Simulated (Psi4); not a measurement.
# A workflow on S2F2 (SMILES FS(F)=S)

Wanted: a structure relaxation (BP86/6-311G**), then vibrational wavenumbers, then the energy (SCS-MP2/aug-cc-pVDZ), then the vertical excitations (TD-BP86/6-311G**) of S2F2. 

The results are computed with Psi4 1.11.

### Step 1. Starting point

The species is S2F2 (4 atoms), meant as a singlet with charge 0. SMILES: `FS(F)=S`. The coordinates come from a GFN2-xTB relaxation. The run starts from this shape.

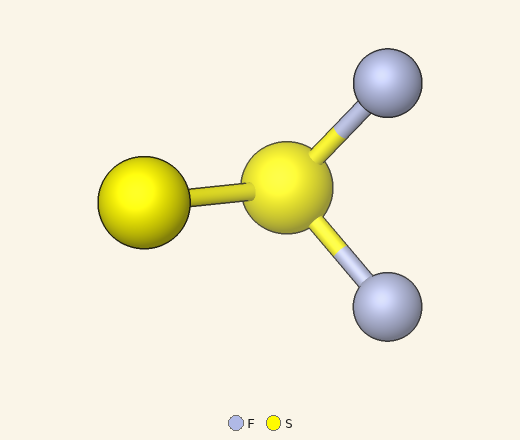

The structure, seen from a chosen angle (fluorine light blue, sulfur yellow).

### Step 2. A geometry optimisation at BP86/6-311G(d,p) (density fitting) (run 1)

The input, job.in:

```
memory 1600 MB

molecule {
  F      0.766610     0.341640     1.237090
  S     -0.514710    -0.073220     0.231030
  F      0.333030    -1.428520    -0.291570
  S     -0.584940     1.160090    -1.176550
  symmetry c1
}

set globals {
  basis 6-311G**
  reference rks
  geom_maxiter 60
}

optimize("bp86")
print_variables()
```

The run is started by

```console
$ psi4 -n 1 job.in job.out
```

job.out:

```text
Psi4 1.11 release

gradient() will perform analytic gradient computation.

   => Loading Basis Set <=

    Name: 6-311G**
    Role: ORBITAL
    Keyword: BASIS

         ---------------------------------------------------------
                                   SCF
                              RKS Reference
                        1 Threads,   1525 MiB Core
         ---------------------------------------------------------

  ==> Geometry <==

    Molecular point group: c1
    Full point group: C1

    Geometry (in Angstrom), charge = 0, multiplicity = 1:

       Center              X                  Y                   Z               Mass
    ------------   -----------------  -----------------  -----------------  -----------------
         F            0.906560473275     0.203319719963     1.357423023558    18.998403162730
         S           -0.374759526725    -0.211540280037     0.351363023558    31.972071174400
         F            0.472980473275    -1.566840280037    -0.171236976442    18.998403162730
         S           -0.444989526725     1.021769719963    -1.056216976442    31.972071174400

  Running in c1 symmetry.

  Rotational constants: A =      0.25490  B =      0.12547  C =      0.09594 [cm^-1]
  Rotational constants: A =   7641.56149  B =   3761.62988  C =   2876.15557 [MHz]
  Nuclear repulsion =  233.814951638961475

  Charge       = 0
  Multiplicity = 1
  Electrons    = 50
  Nalpha       = 25
  Nbeta        = 25

  ==> Algorithm <==

  SCF Algorithm Type is DF.
  DIIS enabled.
  MOM disabled.
  Fractional occupation disabled.
  Guess Type is SAD.
  Energy threshold   = 1.00e-08
  Density threshold  = 1.00e-08
  Integral threshold = 1.00e-12

  ==> Primary Basis <==

  Basis Set: 6-311G**
    Blend: 6-311G**
    Number of shells: 40
    Number of basis functions: 88
    Number of Cartesian functions: 92
    Spherical Harmonics?: true
    Max angular momentum: 2

  ==> DFT Potential <==

   => LibXC <=

    Version 7.1.2

   => Composite Functional: BP86 <=

    BP86 GGA Exchange-Correlation Functional

    Deriv               =              1
    GGA                 =           TRUE
    Meta                =          FALSE

    Exchange Hybrid     =          FALSE
    MP2 Hybrid          =          FALSE

   => Exchange Functionals <=

    1.0000     XC_GGA_X_B88

   => Correlation Functionals <=

    1.0000     XC_GGA_C_P86

   => LibXC Density Thresholds  <==

    XC_GGA_C_P86:  1.00E-15
    XC_GGA_X_B88:  1.00E-15

   => Molecular Quadrature <=

    Radial Scheme          =       TREUTLER
    Pruning Scheme         =           NONE
    Nuclear Scheme         =       TREUTLER

    Blocking Scheme        =         OCTREE
    BS radius alpha        =              1
    Pruning alpha          =              1
    Radial Points          =             75
    Spherical Points       =            302
    Total Points           =          86635
    Total Blocks           =            711
    Max Points             =            256
    Max Functions          =             81
    Weights Tolerance      =       1.00E-15

   => Loading Basis Set <=

    Name: (6-311G** AUX)
    Role: JKFIT
    Keyword: DF_BASIS_SCF

  ==> Integral Setup <==

  DFHelper Memory: AOs need 0.024 GiB; user supplied 0.972 GiB.
  SCF_SUBTYPE=INCORE selected. In-core MEM_DF algorithm will be used.
  Using in-core AOs.

  ==> MemDFJK: Density-Fitted J/K Matrices <==

    J tasked:                   Yes
    K tasked:                    No
    wK tasked:                   No
    Memory [MiB]:               995
    Algorithm:                 Core
    Schwarz Cutoff:           1E-12
    Mask sparsity (%):       7.6188
    Fitting Condition:        1E-10

   => Auxiliary Basis Set <=

  Basis Set: (6-311G** AUX)
    Blend: CC-PVTZ-JKFIT
    Number of shells: 124
    Number of basis functions: 400
    Number of Cartesian functions: 482
    Spherical Harmonics?: true
    Max angular momentum: 4

  Cached 100.0% of DFT collocation blocks in 0.146 [GiB].

  Minimum eigenvalue in the overlap matrix is 1.3910729842E-02.
  Reciprocal condition number of the overlap matrix is 3.5866523897E-03.
    Using symmetric orthogonalization.

  ==> Pre-Iterations <==

  SCF Guess: Superposition of Atomic Densities via on-the-fly atomic UHF (no occupation information).

   -------------------------
    Irrep   Nso     Nmo
   -------------------------
     A         88      88
   -------------------------
    Total      88      88
   -------------------------

  ==> Iterations <==

                           Total Energy        Delta E     RMS |[F,P]|

   @DF-RKS iter SAD:  -996.07041957633703   -9.96070e+02   0.00000e+00
[... 2 lines left out ...]
   @DF-RKS iter   3:  -996.03025977329162   -7.29326e-01   5.99973e-03 ADIIS/DIIS
[... 2 lines left out ...]
   @DF-RKS iter   6:  -996.18113804129985   -1.78300e-03   2.32346e-04 ADIIS/DIIS
[... 2 lines left out ...]
   @DF-RKS iter   9:  -996.18137382742202   -5.93224e-07   9.33857e-06 DIIS
[... 2 lines left out ...]
   @DF-RKS iter  12:  -996.18137410321947   -1.18234e-10   2.80337e-08 DIIS
[... 28 lines left out ...]
    Final Occupation by Irrep:
[... 10 lines left out ...]
    One-Electron Energy =               -1843.1622952186921793
[... 2 lines left out ...]
    Empirical Dispersion Energy =           0.0000000000000000
[... 16 lines left out ...]
 Dipole X            :          0.6913112           -1.3230281           -0.6317170
[... 74 lines left out ...]
    Weights Tolerance      =       1.00E-15
[... 52 lines left out ...]
	   Step    Total Energy     Delta E     Max Force     RMS Force      Max Disp      RMS Disp   ~
[... 136 lines left out ...]
                           Total Energy        Delta E     RMS |[F,P]|
[... 3 lines left out ...]
   @DF-RKS iter   2:  -996.18158757610900    3.51084e-04   3.62105e-04 ADIIS/DIIS
[... 2 lines left out ...]
   @DF-RKS iter   5:  -996.18203892794293   -9.52704e-06   6.14209e-06 DIIS
[... 2 lines left out ...]
   @DF-RKS iter   8:  -996.18203905308974   -1.94063e-09   1.58321e-07 DIIS
[... 2 lines left out ...]
  Energy and wave function converged.
[... 16 lines left out ...]
    Nuclear Repulsion Energy =            231.9956374191977773
[... 2 lines left out ...]
    DFT Exchange-Correlation Energy =     -72.3985490766071820
[... 2 lines left out ...]
    Total Energy =                       -996.1820390531734120
[... 16 lines left out ...]
 Dipole Z            :          1.1620436           -1.1380512            0.0239924
[... 89 lines left out ...]
	Measures of convergence in internal coordinates in au.
[... 73 lines left out ...]
    Weights Tolerance      =       1.00E-15
[... 33 lines left out ...]
   @DF-RKS iter   1:  -996.18209870016585   -7.50068e-03   8.51954e-05 DIIS
[... 2 lines left out ...]
   @DF-RKS iter   4:  -996.18212795101488   -1.59656e-05   2.07941e-05 DIIS
[... 2 lines left out ...]
   @DF-RKS iter   7:  -996.18212914996582    1.69280e-10   5.14108e-07 DIIS
[... 2 lines left out ...]
  Energy and wave function converged.
[... 16 lines left out ...]
    Nuclear Repulsion Energy =            231.1307153039000184
[... 2 lines left out ...]
    DFT Exchange-Correlation Energy =     -72.3905813073632913
[... 2 lines left out ...]
    Total Energy =                       -996.1821291506767011
[... 16 lines left out ...]
 Dipole Z            :          1.1616513           -1.1413197            0.0203316
[... 89 lines left out ...]
	Measures of convergence in internal coordinates in au.
[... 73 lines left out ...]
    Weights Tolerance      =       1.00E-15
[... 22 lines left out ...]
   @DF-RKS iter   1:  -996.18213193438612   -1.69777e-03   2.69291e-05 DIIS
[... 2 lines left out ...]
   @DF-RKS iter   4:  -996.18213541604609   -2.00301e-07   4.26759e-06 DIIS
[... 2 lines left out ...]
   @DF-RKS iter   7:  -996.18213546948948   -4.61569e-11   1.36444e-07 DIIS
[... 2 lines left out ...]
  Energy and wave function converged.
[... 36 lines left out ...]
    Nuclear Repulsion Energy =            230.9501937495476227
[... 2 lines left out ...]
    DFT Exchange-Correlation Energy =     -72.3888585202252841
[... 2 lines left out ...]
    Total Energy =                       -996.1821354695409809
[... 16 lines left out ...]
 Dipole Z            :          1.1600621           -1.1422636            0.0177985
[... 2 lines left out ...]
 ------------------------------------------------------------------------------------

	total time  =          1 seconds =       0.02 minutes

         ------------------------------------------------------------
                                   SCF GRAD
         ------------------------------------------------------------

  ==> Geometry <==

    Molecular point group: c1
    Full point group: C1

    Geometry (in Angstrom), charge = 0, multiplicity = 1:

       Center              X                  Y                   Z               Mass
    ------------   -----------------  -----------------  -----------------  -----------------
         F            0.910935306856     0.230442310076     1.384576174449    18.998403162730
         S           -0.366927845170    -0.218272596751     0.356825075402    31.972071174400
         F            0.463143410907    -1.596332871797    -0.193521116706    18.998403162730
         S           -0.449575449690     1.029910336020    -1.064572285539    31.972071174400

  Nuclear repulsion =  230.950193749547623

   => Molecular Quadrature <=

    Radial Scheme          =       TREUTLER
    Pruning Scheme         =           NONE
    Nuclear Scheme         =       TREUTLER

    Blocking Scheme        =         OCTREE
    BS radius alpha        =              1
    Pruning alpha          =              1
    Radial Points          =             75
    Spherical Points       =            302
    Total Points           =          86645
    Total Blocks           =            713
    Max Points             =            256
    Max Functions          =             81
    Weights Tolerance      =       1.00E-15

  -Total Gradient:
     Atom            X                  Y                   Z
    ------   -----------------  -----------------  -----------------
       1       -0.000144110546    -0.000185110370    -0.000000481592
       2        0.000554664194    -0.000373384712     0.000311351778
       3       -0.000069016676     0.000033650606     0.000200332628
       4        0.000120181508    -0.000019700941    -0.000011712105

	total time  =          0 seconds =       0.00 minutes

    			-----------------------------------------

    			 OPTKING 3.0: for geometry optimizations

    			        with contributions from

    			-----------------------------------------

	                            ===> Fragment 1 <==

	 Z (Atomic Numbers)          Masses                          Geom
	       9.000000            18.998403          1.72141825  0.43547285  2.61646977
	      16.000000            31.972071         -0.69339314 -0.41247543  0.67430167
	       9.000000            18.998403          0.87521420 -3.01663193 -0.36570191
	      16.000000            31.972071         -0.84957447  1.94624847 -2.01175006

	 - Coordinate -           - BOHR/RAD -       - ANG/DEG -
	 R(1,2)           =         3.212841           1.700162
	 R(2,3)           =         3.213062           1.700279
	 R(2,4)           =         3.578106           1.893452
[... 5 lines of this table left out ...]
	 O(4,2,1,3)       =         1.101968          63.138112

	        --- Internal Coordinate Step in ANG or DEG, aJ/ANG or AJ/DEG ---
	-------------------------------------------------------------------------------
	           Coordinate      Previous         Force          Change          New
	           ----------      --------        ------          ------        ------
	               R(1,2)       1.70016        0.00228        0.00060       1.70076
	               R(2,3)       1.70028        0.00202        0.00054       1.70082
	               R(2,4)       1.89345       -0.00138       -0.00009       1.89336
[... 5 lines of this table left out ...]
	           O(4,2,1,3)      63.13811        0.00000        0.01782      63.15593
	-------------------------------------------------------------------------------

	                                 ==> Convergence Check <==

	Measures of convergence in internal coordinates in au.

	Criteria marked as inactive (o), active & met (*), and active & unmet ( ).

	----------------------------------------------------------------------------------------------
	   Step    Total Energy     Delta E     Max Force     RMS Force      Max Disp      RMS Disp
	----------------------------------------------------------------------------------------------
	  Convergence Criteria     1.00e-06 *    3.00e-04 *             o    1.20e-03 *             o
	----------------------------------------------------------------------------------------------
	     4    -996.18213547   -6.32e-06      2.77e-04 *    1.45e-04 o    1.13e-03 *    6.12e-04 o  ~
	----------------------------------------------------------------------------------------------

Next Geometry in Ang
	Fragment 1 (Ang)

	    F   0.9112076347   0.2303137889   1.3846504802
	    S  -0.3674394878  -0.2181057676   0.3567529744
	    F   0.4633985677  -1.5964294307  -0.1934478810
	    S  -0.4495912916   1.0299685869  -1.0646477260

    Final optimized geometry and variables:
    Molecular point group: c1
    Full point group: C1

    Geometry (in Angstrom), charge = 0, multiplicity = 1:

    F            0.910935306856     0.230442310076     1.384576174449
    S           -0.366927845170    -0.218272596751     0.356825075402
    F            0.463143410907    -1.596332871797    -0.193521116706
    S           -0.449575449690     1.029910336020    -1.064572285539

  Variable Map:
  ----------------------------------------------------------------------------
  "CURRENT ENERGY"              =>    -996.182135469541
  "CURRENT REFERENCE ENERGY"    =>    -996.182135469541
  "DD SOLVATION ENERGY"         =>       0.000000000000
  "DFT FUNCTIONAL TOTAL ENERGY" =>    -996.182135469541
  "DFT TOTAL ENERGY"            =>    -996.182135469541
  "DFT VV10 ENERGY"             =>       0.000000000000
  "DFT XC ENERGY"               =>     -72.388858520225
  "GRID ELECTRONS ALPHA"        =>      25.000028700269
  "GRID ELECTRONS BETA"         =>      25.000028700269
  "GRID ELECTRONS TOTAL"        =>      50.000057400539
  "NUCLEAR REPULSION ENERGY"    =>     230.950193749548
  "ONE-ELECTRON ENERGY"         =>   -1837.468014167498
  "OPTIMIZATION ITERATIONS"     =>       4.000000000000
  "PCM POLARIZATION ENERGY"     =>       0.000000000000
  "PE ENERGY"                   =>       0.000000000000
  "SCF ITERATION ENERGY"        =>    -996.182135469541
  "SCF ITERATIONS"              =>       9.000000000000
  "SCF TOTAL ENERGY"            =>    -996.182135469541
  "TWO-ELECTRON ENERGY"         =>     682.724543468635
  "XC GRID RADIAL POINTS"       =>      75.000000000000
  "XC GRID SPHERICAL POINTS"    =>     302.000000000000
  "XC GRID TOTAL POINTS"        =>   86645.000000000000

  Array Variable Map:
  ----------------------------------------------------------------------------
  "CURRENT DIPOLE"              =>      -0.640593757578 ... 0.017798506637 1 by 3
  "CURRENT GRADIENT"            =>      -0.000144110546 ... -0.000011712105 4 by 3
  "DFT TOTAL GRADIENT"          =>      -0.000144110546 ... -0.000011712105 4 by 3
  "SCF DIPOLE"                  =>      -0.640593757578 ... 0.017798506637 1 by 3
  "SCF TOTAL ENERGIES"          =>    -996.180434162907 ... -996.182135469541 1 by 10
  "SCF TOTAL GRADIENT"          =>      -0.000144110546 ... -0.000011712105 4 by 3

    Psi4 run time: 0:00:07.54

[set-up sections that repeat, and orbital energies of the middle runs, are left out above]
```

On the terminal:

```text
Optimizer: Optimization complete!
```

Run time: 8.4 s. Hardware: 1 thread of Intel Xeon 6975P-C (Granite Rapids), shared host; peak memory 0.42 GiB.

Step by step:

```
step  energy from the first frame kept (eV)  largest force (eV/Å)
   0                                 0.0000                0.6796
   1                                -0.0181                0.2606
   2                                -0.0205                0.0782
   3                                -0.0207                0.0379
```

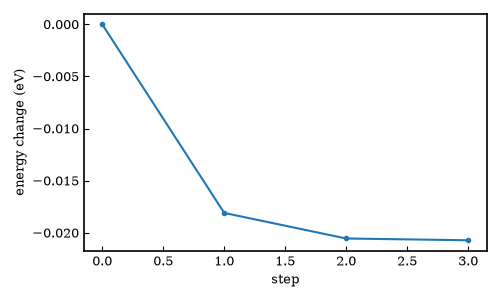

Energy along the run.

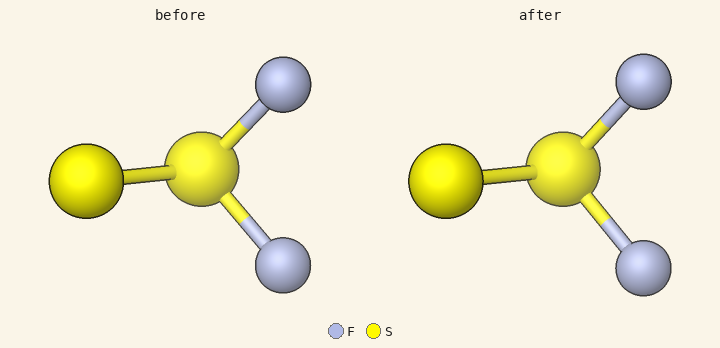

Before and after, at one scale.

After the run. Bond lengths: F1–S2 1.700 Å, S2–F3 1.700 Å, S2–S4 1.893 Å. Angles: F1–S2–F3 92.4°, F1–S2–S4 108.2°, F3–S2–S4 108.2°.

### Step 3. The harmonic vibrations at BP86/6-311G(d,p) (density fitting) (run 2)

The input, calc.dat:

```
memory 1600 MB

molecule mol {
  0 1
  F      0.770985     0.368763     1.264243
  S     -0.506878    -0.079952     0.236492
  F      0.323193    -1.458013    -0.313854
  S     -0.589526     1.168231    -1.184905
  units angstrom
  symmetry c1
}

set {
  reference                  rks
  t                          298.15
  rotational_symmetry_number 1
}

E = freq('bp86/6-311G**')
print_variables()
```

The run is started by

```console
$ psi4 calc.dat calc.out -n 1
```

calc.out (excerpt; [...] marks lines left out):

```text
[...]
  Running in c1 symmetry.
[...]
  Nuclear repulsion =  230.950188083404925
[...]
  Multiplicity = 1
[...]
  Nalpha       = 25
  Nbeta        = 25
[...]
    Number of basis functions: 88
[...]
   @DF-RKS iter   1:  -996.03238294621065   -2.13623e-02   8.33947e-03 ADIIS/DIIS
[...]
   @DF-RKS iter  13:  -996.18213522575434   -6.25278e-12   5.88244e-09 DIIS
[...]
  @DF-RKS Final Energy:  -996.18213522575434
   => Energetics <=
    Nuclear Repulsion Energy =            230.9441697706763250
    One-Electron Energy =               -1837.4555019439517309
    Two-Electron Energy =                 682.7179884910533474
    DFT Exchange-Correlation Energy =     -72.3887915435323492
    Empirical Dispersion Energy =           0.0000000000000000
    VV10 Nonlocal Energy =                  0.0000000000000000
    Total Energy =                       -996.1821352257543367
[...]
  -Total Gradient:
     Atom            X                  Y                   Z
    ------   -----------------  -----------------  -----------------
       1       -0.000138569849    -0.000196722077     0.000002372735
       2        0.000576551240    -0.000471195670     0.000362365821
       3       -0.000082104474     0.000063589611     0.000230265567
       4        0.000105405085     0.000060908664    -0.000094430407
[...]
  ==> Harmonic Vibrational Analysis <==
[...]
  Freq [cm^-1]                 229.3240            270.0524            338.9928
[...]
  IR activ [km/mol]             0.0372              4.5619             11.9793
[...]
  Freq [cm^-1]                 580.0107            615.9360            704.9825
[...]
  IR activ [km/mol]            129.7349            153.8252            161.4139
[...]
  Total E_0, Enthalpy at 0 [K]                                                         -996.17589489 [Eh]
[...]
  Total H, Enthalpy at  298.15 [K]                                                     -996.17033601 [Eh]
[...]
  Total G, Gibbs energy at  298.15 [K]                                                 -996.20432396 [Eh]
[...]
```

The script printed:

```text
Warning: used thermodynamics relations inappropriate for low-frequency modes: ['229.3240' '270.0524' '338.9928' '580.0107' '615.9360']
```

Run time: 41 s. Hardware: 1 thread of Intel Xeon 6975P-C (Granite Rapids), shared host; peak memory 0.41 GiB.

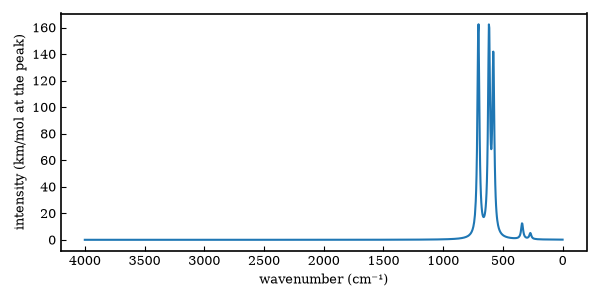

Harmonic infrared spectrum, unscaled, lines broadened by 10 cm⁻¹.

[end of part 1 of 2]
